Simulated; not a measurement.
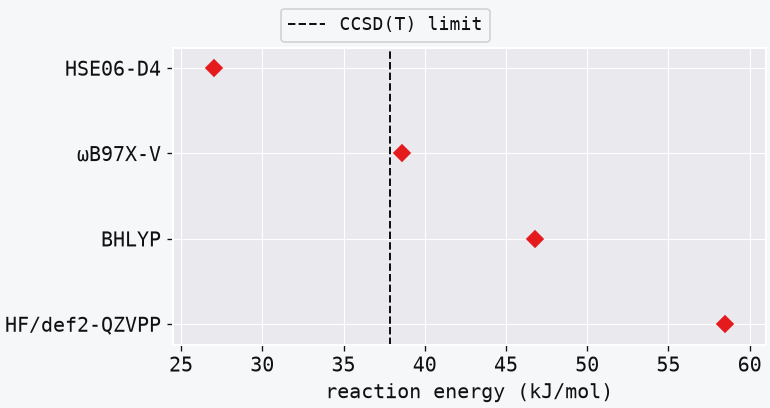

Electronic reaction energy of Si₃H₈O₂ (O[SiH2][SiH2]O[SiH3]) + H₂S (S) → Si₂H₆SO (O[SiH2][SiH2]S) + SiH₄O (O[SiH3]) (SMILES in brackets) at several levels (functionals in def2-TZVPP unless a basis is named), isolated molecules at PBE0-D4 triple-zeta geometries, minima by their frequencies, no zero-point or thermal terms. The line is frozen-core CCSD(T) at the basis limit (MP2 extrapolated from triple and quadruple zeta, plus CCSD(T) less MP2 in a smaller set). No dispersion term is added to BHLYP.

Question: What range do the values span, the line included?

Answer: From 27.0 kJ/mol (HSE06-D4) to 58.5 kJ/mol (HF/def2-QZVPP).

Question: What do zero-point energy and temperature add?

Answer: Zero-point change 7.7 kJ/mol; at 298.15 K and 1 bar the CCSD(T) limit plus thermal terms gives an enthalpy of reaction of 43.0 and a free energy of 43.8 kJ/mol (harmonic PBE0-D4 modes, ideal gas).

Known limits of this run: one conformer of each flexible molecule.
